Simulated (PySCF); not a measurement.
C₄H₅FNP (SMILES Cc1c[nH]c(F)p1)

The calculation's input:

```
{"job": {"kind": "nmr", "xc": "PBE0", "basis": "pcSseg-1"}, "charge": 0, "multiplicity": 1}
C     -1.992146     0.272996    -0.015357
C     -0.499861     0.237123    -0.073921
C      0.260628    -0.822807     0.315815
N      1.597661    -0.611946     0.166436
C      1.866767     0.609904    -0.338264
F      3.163797     0.905132    -0.518815
P      0.494059     1.589385    -0.666151
H     -2.330346     1.089142     0.621044
H     -2.379582    -0.663261     0.380351
H     -2.409918     0.433949    -1.007823
H     -0.086732    -1.760669     0.709764
H      2.316871    -1.279634     0.400896
```

Command:

```sh
OMP_NUM_THREADS=1 python probes_run.py task.json out
```

Geometry: GFN2-xTB.

These are results of PBE0/pcSseg-1, SCF density, gas phase, non-relativistic in PySCF, not measurements.

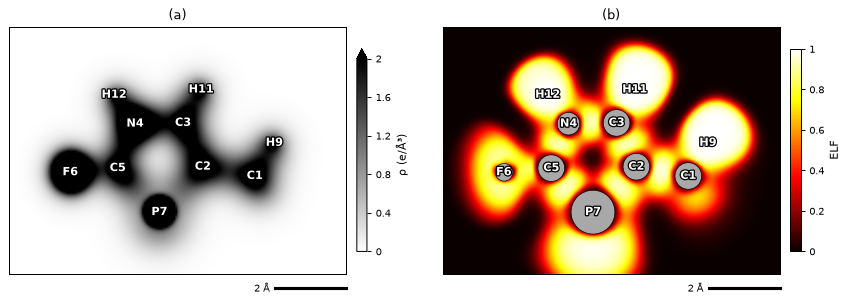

Figure 1. (a) electron density; (b) ELF on the plane of atoms N4, C5 and F6. Grey discs cover the atomic cores in the ELF map.

Q: Interpret the plot.

A: The plane passes through C, N, F, P and H nuclei. C–F (1.34 Å): ρ at the midpoint is about 2.3 e/Å³; the ELF peaks at about 0.85 between the atoms (a shared but strongly polarised pair). C–N (1.35 Å): ρ is about 2.4 e/Å³ halfway; the ELF peaks at about 0.90 between the atoms (localised, covalent bonding). C–C (1.36 Å): ρ is about 2.2 e/Å³ halfway; the ELF peaks at about 0.95 between the atoms, as expected for localised, covalent bonding. C–P (1.72 Å): ρ is about 1.3 e/Å³ halfway; the ELF peaks at about 0.95 between the atoms; localised, covalent bonding. N–H (1.01 Å): ρ at the midpoint is about 2.9 e/Å³; the ELF climbs to about 1 towards the hydrogen, as it does in any bond to H (an ordinary covalent bond to hydrogen). The ELF also peaks beside P7 and F6, away from the bonds: lone-pair regions.

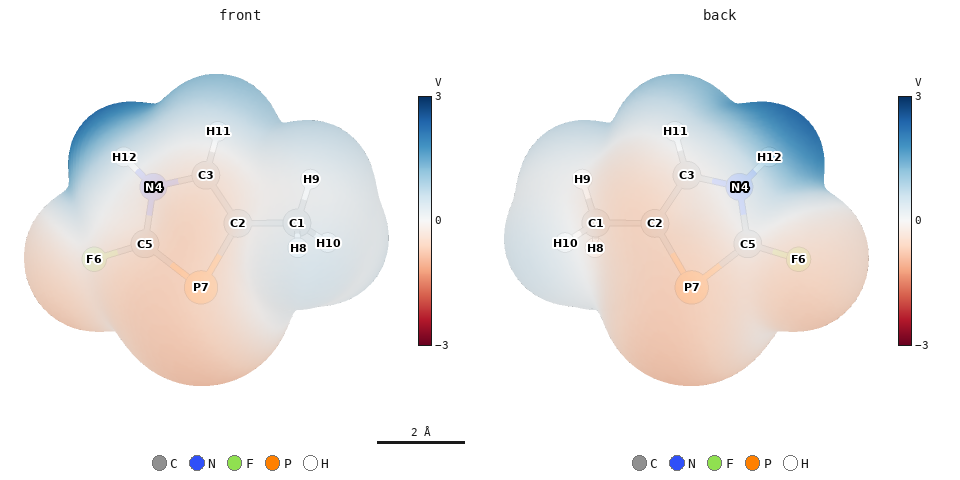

Figure 2. The electrostatic potential painted on the density surface at 0.001 e/bohr³, seen from the front and from behind; red is negative and blue positive.

Q: Describe the electrostatic potential map.

A: The most negative region (about −0.8 V) lies over P7, the most positive (about +2.2 V) over H12.

Q: How polar is the molecule by this calculation?

A: Its dipole moment is 3.41 D.

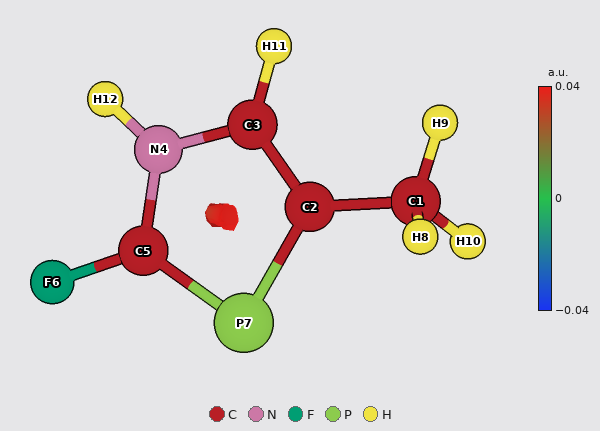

Figure 3. Non-covalent interaction (NCI) plot: the surface where the reduced density gradient is 0.4, for densities under 0.05 a.u., coloured by sign(λ₂)ρ; seen at a tilt.

Q: Which non-covalent interactions does the plot reveal?

A: Inside the ring or cage of C2, C3, N4, C5 and P7: steric crowding (red).

Time and hardware: the PBE0/pcSseg-1 NMR shielding run behind this (12 atoms in its input) took 58 s of wall time on one thread (processor not recorded).
